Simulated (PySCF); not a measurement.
## Excited-state calculation of C5H10O2

The run: excited-state calculation of C5H10O2. Method and program: TDDFT PBE0/def2-SVPD, vertical, gas phase, core orbitals frozen in the response (PySCF 2.14.0).

The geometry comes from this level: GFN2-xTB.

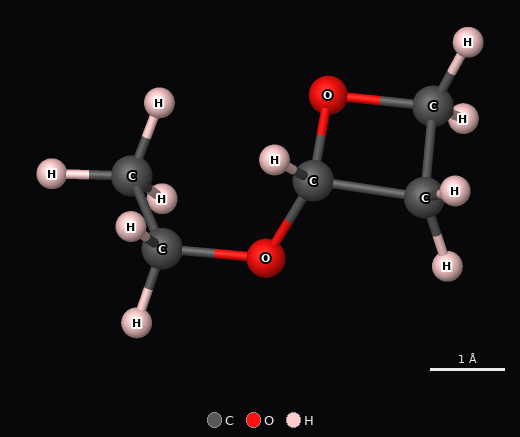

*The structure as given in the input (ball-and-stick view, seen at a tilt).*

Input file:
```
{"job": {"kind": "uv", "xc": "PBE0", "basis": "def2-SVPD", "nstates": 6, "ntriplets": 2}, "charge": 0, "multiplicity": 1}
C      2.121092     0.361079     0.909520
C      1.647167    -0.889065     0.178860
O      0.236881    -1.042309     0.189659
C     -0.460474    -0.203456    -0.654914
C     -1.971722    -0.447096    -0.590424
C     -2.043461     0.994386    -0.080941
O     -0.625035     1.139637    -0.188018
H      1.716084     1.249818     0.432792
H      1.778830     0.337775     1.940867
H      3.207043     0.404642     0.893927
H      2.002450    -0.876519    -0.862372
H      2.025614    -1.788356     0.671515
H     -0.003042    -0.199097    -1.660812
H     -2.235629    -1.208720     0.136353
H     -2.455073    -0.639795    -1.542711
H     -2.385113     1.117466     0.949349
H     -2.562611     1.701642    -0.732559
```

The first line tells a small driver script what to run in PySCF; the rest is the geometry in Å.

Hardware: 1 CPU thread, shared host.

Command:
```bash
OMP_NUM_THREADS=1 python <driver script> task.json out
```

The program's output:
```
coarse grid: 13808 points
cycle   1  E = -346.1596823741  dE =  8.931e-01  |g| = 7.284e-01  |ddm| = 5.491e+00
cycle   2  E = -346.0436253775  dE =  1.161e-01  |g| = 1.080e+00  |ddm| = 2.294e+00
cycle   3  E = -346.2640537856  dE = -2.204e-01  |g| = 9.214e-02  |ddm| = 1.419e+00
cycle   4  E = -346.2654855504  dE = -1.432e-03  |g| = 3.974e-02  |ddm| = 1.519e-01
cycle   5  E = -346.2658155405  dE = -3.300e-04  |g| = 1.051e-02  |ddm| = 6.247e-02
cycle   6  E = -346.2658316425  dE = -1.610e-05  |g| = 4.781e-03  |ddm| = 1.623e-02
cycle   7  E = -346.2658361227  dE = -4.480e-06  |g| = 3.370e-04  |ddm| = 5.485e-03
final grid: 132176 points
cycle   8  E = -346.3293298701  dE = -3.440e-05  |g| = 1.320e-02  |ddm| = 1.198e-01
cycle   9  E = -346.3292949026  dE =  3.497e-05  |g| = 1.914e-02  |ddm| = 3.803e-02
cycle  10  E = -346.3293645342  dE = -6.963e-05  |g| = 1.393e-03  |ddm| = 2.172e-02
cycle  11  E = -346.3293649870  dE = -4.528e-07  |g| = 1.665e-04  |ddm| = 1.863e-03
cycle  12  E = -346.3293649908  dE = -3.806e-09  |g| = 1.019e-04  |ddm| = 3.589e-04
cycle  13  E = -346.3293649926  dE = -1.791e-09  |g| = 3.255e-05  |ddm| = 1.529e-04
cycle  14  E = -346.3293649928  dE = -1.968e-10  |g| = 3.380e-06  |ddm| = 4.816e-05
```

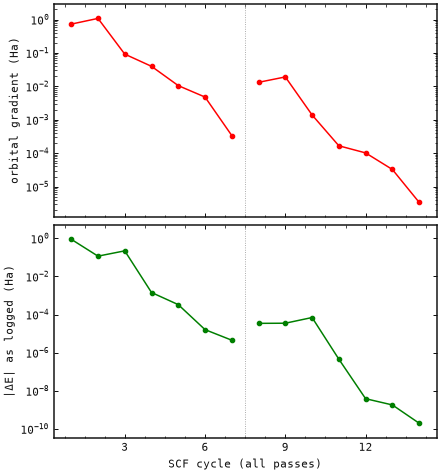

*Convergence of the self-consistent field: orbital gradient and size of the energy change against the SCF cycle. The dotted line marks the change from a coarse to the final integration grid.*

The first 7 cycles use a coarse grid, the final grid takes over at cycle 8, and the field converges after 14 cycles in all.

```
converged SCF energy = -346.3293649928

Static polarisability (au): isotropic 67.654, principal 59.083 64.638 79.241

Singlet excitations
state   eV       nm        f      main configurations
  1   7.2615    170.7   0.00795   H->L 0.87
  2   7.5607    164.0   0.00913   H->L+1 0.84
  3   7.6669    161.7   0.01267   H->L+2 0.40, H-1->L 0.37, H->L+3 0.09
  4   7.7473    160.0   0.01779   H-1->L 0.46, H->L+2 0.41
  5   8.0034    154.9   0.00214   H->L+3 0.65, H->L+2 0.09
  6   8.0768    153.5   0.00621   H-1->L+1 0.84

Triplet excitations (Tamm-Dancoff, eV): 7.1089 7.3106
```

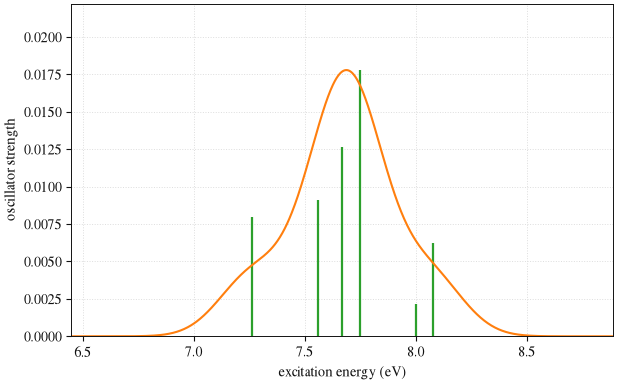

*Computed excitations as sticks (degenerate states added up, dark ones marked on the axis), with a Gaussian envelope of 0.35 eV full width at half maximum, scaled to the tallest.*

Of the 6 states the lowest lies at 7.26 eV (f = 0.008); the strongest line is at 7.75 eV, or 160 nm (f = 0.018).

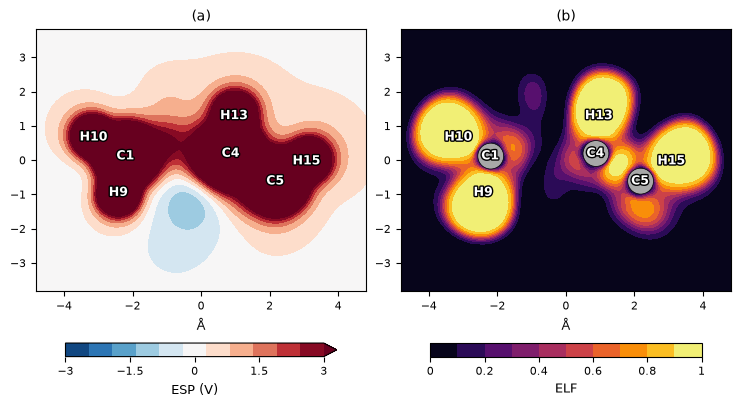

*(a) electrostatic potential; (b) ELF on the plane of atoms C5, C4 and H13. Grey discs, where drawn, cover atomic cores.*

Atoms in the plane: C and H.

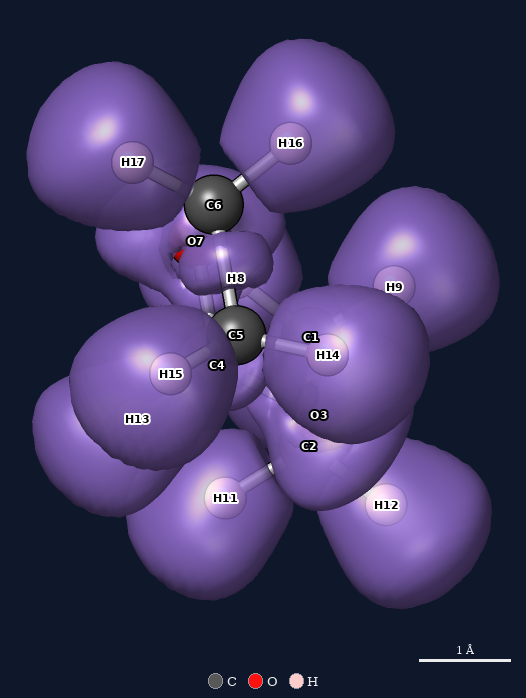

*Isosurface of the electron localisation function at 0.75 (purple), seen at an oblique angle. Only the valence region is drawn (cores and ρ < 0.01 e/Å³ removed).*

Summary:

```tsv
quantity	value
outcome	converged
total energy	−346.329365 hartree
HOMO	−7.57 eV
LUMO	0.87 eV
dipole moment	1.03 D
mean polarisability	67.65 a.u.
lowest singlet excitation	7.26 eV
wall time	37 s
peak memory	0.87 GiB
```

Hardware: one thread of Arm Neoverse V2. The machine was shared with other jobs.
